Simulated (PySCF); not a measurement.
C6H9NO (SMILES CC[C@](C)(C#N)C=O)

| atom | x (Å) | y (Å) | z (Å) |
| --- | --- | --- | --- |
| C | 1.7941 | -0.5909 | -0.2745 |
| C | 0.3373 | -0.9332 | -0.5625 |
| C | -0.6404 | 0.1369 | -0.0276 |
| C | -0.5934 | 0.3001 | 1.4945 |
| C | -1.9823 | -0.2510 | -0.4155 |
| N | -3.0396 | -0.5685 | -0.7103 |
| C | -0.3637 | 1.4603 | -0.7299 |
| O | -0.1831 | 2.5040 | -0.1785 |
| H | 2.0480 | 0.3900 | -0.6717 |
| H | 2.4421 | -1.3291 | -0.7411 |
| H | 1.9945 | -0.5943 | 0.7935 |
| H | 0.0860 | -1.8934 | -0.1069 |
| H | 0.1908 | -1.0295 | -1.6416 |
| H | -0.6874 | -0.6665 | 1.9839 |
| H | 0.3439 | 0.7665 | 1.7857 |
| H | -1.4064 | 0.9430 | 1.8257 |
| H | -0.3473 | 1.3676 | -1.8332 |

Geometry: GFN2-xTB.

Method: PBE0/pcSseg-1, SCF density, gas phase, non-relativistic (PySCF 2.14.0).

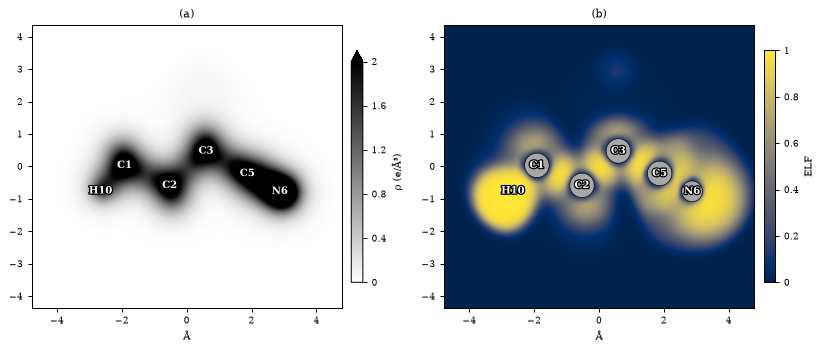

Figure 1. (a) total electron density; (b) electron localisation function on the plane of atoms C2, C3 and C5. Grey discs cover the atomic cores in the ELF map.

Q: Read the bonding off the picture.

A: The plane passes through C, N and H nuclei. C–N (1.14 Å): the density is about 3.6 e/Å³ at the midpoint; the ELF peaks at about 0.85 between the atoms: a short, multiple covalent bond. C–C (1.45 Å): ρ at the midpoint is about 1.8 e/Å³; the ELF peaks at about 0.95 between the atoms: a covalent bond. C–H (1.09 Å): ρ at the midpoint is about 2 e/Å³; the ELF climbs to about 1 towards the hydrogen, as it does in any bond to H: an ordinary covalent bond to hydrogen. C–C (1.52 Å): ρ is about 1.6 e/Å³ halfway; the ELF peaks at about 0.95 between the atoms (a covalent bond). The ELF also peaks beside N6, away from the bonds: lone-pair regions.

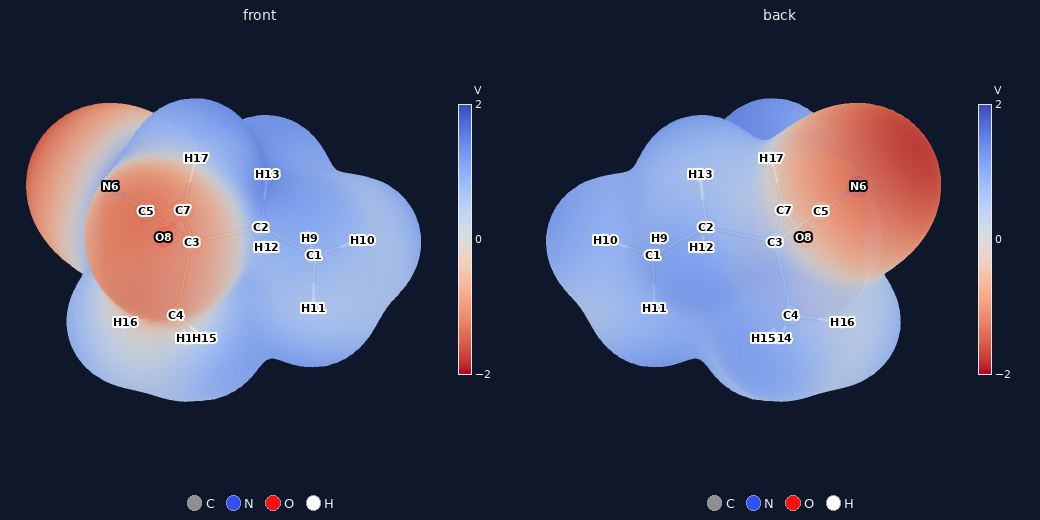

Figure 2. The molecular electrostatic potential painted on the density surface at 0.002 e/bohr³, seen from the front and from behind; red is negative and blue positive.

Q: Describe the electrostatic potential map.

A: The most negative region (about −1.7 V) lies over N6, the most positive (about +1.3 V) over the C and H atoms. N6 is a likely acceptor of a hydrogen bond.

Timing: the PBE0/pcSseg-1 NMR shielding run behind this (17 atoms in its input) took 33 s of wall time on one thread of Arm Neoverse V2, with a peak memory of 0.83 GiB. The host was shared, so the time is rough.
